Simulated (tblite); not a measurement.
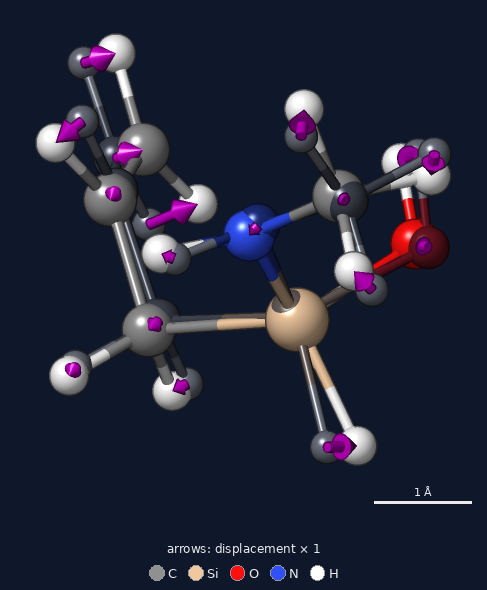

This is a relaxation of C₄H₁₁NOSi. The starting structure is drawn faded, the final one solid; purple arrows show the displacements, at their true length. The two geometries are superimposed by the best rigid fit.

A ball-and-stick model, seen from a free direction.

The calculation used GFN2-xTB geometry optimisation, gas phase in tblite. 

Q: Which element moves most?

A: Hydrogen: up to 0.64 Å, against 0.40 Å for carbon.

Q: Describe the change and its energy.

A: An H atom moves most after the best rigid fit: 0.64 Å. Largest moves by element: H 0.64 Å, C 0.40 Å, O 0.21 Å, N 0.14 Å, Si 0.06 Å. Some distances before and after: O–Si 1.663 → 1.626 Å, C–C 1.354 → 1.323 Å, C–Si 1.887 → 1.911 Å, N–Si 1.698 → 1.722 Å. Among the angles between lasting bonds that change: N–Si–H 107.0° → 117.7°, Si–N–H 108.0° → 118.4°, O–Si–H 109.0° → 100.0°. Among other motions, groups turn about O–Si by about 20°, C–C by about 20°. The energy falls by 7.80 kcal/mol in 118 geometry steps.

The GFN2-xTB geometry optimisation behind this (18 atoms in its input) took 1.3 s (wall time) on one thread of Arm Neoverse N1, with a peak memory of 0.18 GiB. The host was shared, so the time is rough.
